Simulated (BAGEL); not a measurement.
**HF/6-31G(d) (density fitting with qzvpp-jkfit, spherical functions) run of CH6BClP− (SMILES C[BH-](P)Cl)**

What is the vertical ionisation energy of CH6BClP− at HF/6-31G* (density fitting with qzvpp-jkfit, spherical functions)? 

Program for the calculation: BAGEL 1.2.2.

3 further runs of the same task are left out: 3 set aside as unsound or not needed.

## (1) The system as given

The species is CH6BClP− (10 atoms), meant as a singlet with charge -1. As SMILES, `C[BH-](P)Cl`. The coordinates come from a GFN2-xTB relaxation. This is one conformer, not always the lowest.

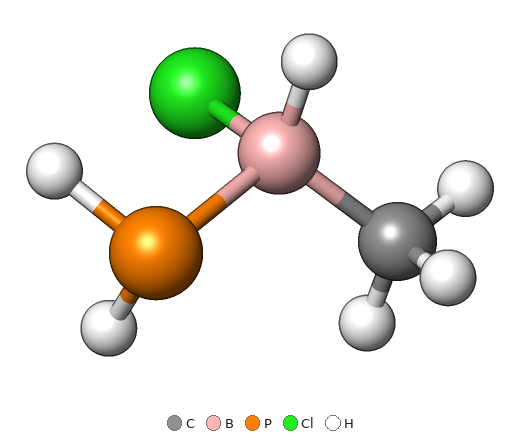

Viewed from a chosen angle; carbon grey, boron pink, phosphorus orange, chlorine green, hydrogen white.

## (2) A single-point energy at HF/6-31G(d) (density fitting with qzvpp-jkfit, spherical functions)

Input file job.json:

```json
{ "bagel": [

{
  "title": "molecule",
  "basis": "6-31gs.json",
  "df_basis": "qzvpp-jkfit",
  "angstrom": true,
  "geometry": [
    { "atom": "C", "xyz": [      -0.819450,       1.077480,       0.088300 ] },
    { "atom": "B", "xyz": [      -0.101960,      -0.323650,       0.492500 ] },
    { "atom": "P", "xyz": [       1.736050,      -0.420550,      -0.283180 ] },
    { "atom": "Cl", "xyz": [      -1.114920,      -1.752930,      -0.198700 ] },
    { "atom": "H", "xyz": [      -1.829650,       1.146590,       0.497230 ] },
    { "atom": "H", "xyz": [      -0.898270,       1.205430,      -0.993030 ] },
    { "atom": "H", "xyz": [      -0.250550,       1.926000,       0.475120 ] },
    { "atom": "H", "xyz": [      -0.009190,      -0.501850,       1.677500 ] },
    { "atom": "H", "xyz": [       1.372840,      -0.572510,      -1.608220 ] },
    { "atom": "H", "xyz": [       1.915100,      -1.784010,      -0.147520 ] }
  ]
},

{ "title": "hf", "charge": -1 },

{ "title": "print", "file": "orbitals.molden", "orbitals": true }

]}
```

The basis set 6-31G* is read from a file made from the Basis Set Exchange's data (not shown).

Launch:

```bash
$ BAGEL_NUM_THREADS=1 BAGEL job.json > job.out
```

Standard output:

```text
* using 1 threads per process

  ===============================================================
  ===============================================================

  *** Geometry ***

  { "atom" : "C", "xyz" : [     -1.548536,      2.036142,      0.166863 ] },
  { "atom" : "B", "xyz" : [     -0.192676,     -0.611610,      0.930690 ] },
  { "atom" : "P", "xyz" : [      3.280659,     -0.794724,     -0.535133 ] },
  { "atom" : "Cl", "xyz" : [     -2.106893,     -3.312558,     -0.375489 ] },
  { "atom" : "H", "xyz" : [     -3.457537,      2.166741,      0.939629 ] },
  { "atom" : "H", "xyz" : [     -1.697484,      2.277933,     -1.876555 ] },
  { "atom" : "H", "xyz" : [     -0.473471,      3.639613,      0.897847 ] },
  { "atom" : "H", "xyz" : [     -0.017367,     -0.948359,      3.170016 ] },
  { "atom" : "H", "xyz" : [      2.594292,     -1.081887,     -3.039095 ] },
  { "atom" : "H", "xyz" : [      3.619015,     -3.371290,     -0.278772 ] },

  Number of auxiliary basis functions:      514

  Since a DF basis is specified, we compute 2- and 3-index integrals:
    o Being stored without compression. Storage requirement is 0.024 GB

  Number of basis functions:       76
  Number of electrons      :       49

    * METHOD: MOLECULE                             0.26

  *** RHF ***

  === Nuclear Repulsion ===
   192.8461266141

      * DIIS with orbital gradients will be used.

  === RHF iteration (6-31gs.json) ===
      0       -866.18002705          0.01415949           0.08
      1       -866.29076863          0.00544223           0.08
      2       -866.30734559          0.00151977           0.08
      3       -866.30890137          0.00022107           0.08
      4       -866.30895813          0.00006551           0.08
      5       -866.30896371          0.00001654           0.08
      6       -866.30896400          0.00000511           0.08
      7       -866.30896403          0.00000140           0.08
      8       -866.30896404          0.00000032           0.08
      9       -866.30896404          0.00000011           0.08
     10       -866.30896404          0.00000003           0.08
     11       -866.30896404          0.00000001           0.08
     12       -866.30896404          0.00000000           0.08
    * SCF iteration converged.

    * Permanent dipole moment:
           (    0.082426,    -0.219502,     0.276311) a.u.

    * METHOD: HF                                   1.18

    * METHOD: PRINT                                0.01

  ===============================================================
```

It took 1.6 s on 1 thread of Arm Neoverse V2, shared host; peak memory 0.12 GiB.

## (3) Doublet neutral CH6BClP, same level

Input file calc.json:

```json
{ "bagel": [

{
  "title": "molecule",
  "basis": "6-31gs.json",
  "df_basis": "qzvpp-jkfit",
  "angstrom": true,
  "geometry": [
    { "atom": "C", "xyz": [   -0.819450,    1.077480,    0.088300 ] },
    { "atom": "B", "xyz": [   -0.101960,   -0.323650,    0.492500 ] },
    { "atom": "P", "xyz": [    1.736050,   -0.420550,   -0.283180 ] },
    { "atom": "Cl", "xyz": [   -1.114920,   -1.752930,   -0.198700 ] },
    { "atom": "H", "xyz": [   -1.829650,    1.146590,    0.497230 ] },
    { "atom": "H", "xyz": [   -0.898270,    1.205430,   -0.993030 ] },
    { "atom": "H", "xyz": [   -0.250550,    1.926000,    0.475120 ] },
    { "atom": "H", "xyz": [   -0.009190,   -0.501850,    1.677500 ] },
    { "atom": "H", "xyz": [    1.372840,   -0.572510,   -1.608220 ] },
    { "atom": "H", "xyz": [    1.915100,   -1.784010,   -0.147520 ] }
  ]
},
{ "title": "uhf", "nopen": 1 },
{ "title": "print", "file": "orbitals.molden", "orbitals": true }

]}
```

The basis set 6-31G* is read from a file made from the Basis Set Exchange's data (not shown).

Launch:

```bash
$ BAGEL_NUM_THREADS=1 BAGEL calc.json > calc.out
```

Standard output:

```text
* using 1 threads per process

  ===============================================================
  ===============================================================

  *** Geometry ***

  { "atom" : "C", "xyz" : [     -1.548536,      2.036142,      0.166863 ] },
  { "atom" : "B", "xyz" : [     -0.192676,     -0.611610,      0.930690 ] },
  { "atom" : "P", "xyz" : [      3.280659,     -0.794724,     -0.535133 ] },
  { "atom" : "Cl", "xyz" : [     -2.106893,     -3.312558,     -0.375489 ] },
  { "atom" : "H", "xyz" : [     -3.457537,      2.166741,      0.939629 ] },
  { "atom" : "H", "xyz" : [     -1.697484,      2.277933,     -1.876555 ] },
  { "atom" : "H", "xyz" : [     -0.473471,      3.639613,      0.897847 ] },
  { "atom" : "H", "xyz" : [     -0.017367,     -0.948359,      3.170016 ] },
  { "atom" : "H", "xyz" : [      2.594292,     -1.081887,     -3.039095 ] },
  { "atom" : "H", "xyz" : [      3.619015,     -3.371290,     -0.278772 ] },

  Number of auxiliary basis functions:      514

  Since a DF basis is specified, we compute 2- and 3-index integrals:
    o Being stored without compression. Storage requirement is 0.024 GB

  Number of basis functions:       76
  Number of electrons      :       49

    * METHOD: MOLECULE                             0.27

  *** Open-shell HF ***

  === Nuclear Repulsion ===
   192.8461266141

      * DIIS with orbital gradients will be used.

  === UHF iteration (6-31gs.json) ===
      0       -866.08648308          0.02620812           0.16
      1       -866.18656019          0.00959995           0.15
      2       -866.20108177          0.00421380           0.15
      3       -866.20399682          0.00102526           0.15
      4       -866.20468907          0.00033364           0.15
      5       -866.20482278          0.00019979           0.15
      6       -866.20488338          0.00006801           0.15
      7       -866.20489292          0.00003200           0.15
      8       -866.20489491          0.00001676           0.15
      9       -866.20489550          0.00001004           0.15
     10       -866.20489570          0.00000621           0.15
     11       -866.20489580          0.00000371           0.15
     12       -866.20489584          0.00000253           0.15
     13       -866.20489586          0.00000145           0.15
     14       -866.20489587          0.00000077           0.15
     15       -866.20489587          0.00000039           0.15
     16       -866.20489587          0.00000021           0.15
     17       -866.20489587          0.00000012           0.15
     18       -866.20489587          0.00000007           0.15
     19       -866.20489587          0.00000004           0.15
     20       -866.20489587          0.00000003           0.15
     21       -866.20489587          0.00000002           0.15
     22       -866.20489587          0.00000001           0.15
     23       -866.20489587          0.00000001           0.15
    * SCF iteration converged.

    * S^2 (UHF) is 0.7704

    * Permanent dipole moment:
           (   -1.832285,    -0.469566,     0.405849) a.u.

    * METHOD: UHF                                  3.83

    * METHOD: PRINT                                0.01

  ===============================================================
```

Wall time 4.5 s (1 thread of Arm Neoverse V2, shared host); peak memory 0.12 GiB.

## (4) Summary of results

At HF/6-31G* (density fitting with qzvpp-jkfit, spherical functions):

| quantity | value |
| --- | --- |
| singlet CH6BClP−: total energy | -866.30896 Eh |
| singlet CH6BClP−: HOMO energy | -3.92 eV |
| singlet CH6BClP−: LUMO energy | 9.60 eV |
| singlet CH6BClP−: HOMO–LUMO gap (to an unbound level, set by the basis) | 13.52 eV |
| doublet neutral CH6BClP: total energy | -866.20490 Eh |
| doublet neutral CH6BClP: dipole moment | 4.92 D |
| doublet neutral CH6BClP: ⟨S²⟩ | 0.770 |
| vertical detachment energy (to the doublet neutral) | 2.832 eV |

Removing an electron at fixed nuclei costs 2.83 eV (273 kJ/mol). −ε(HOMO) before ionisation, 3.92 eV, is 1.09 eV above this ionisation energy.
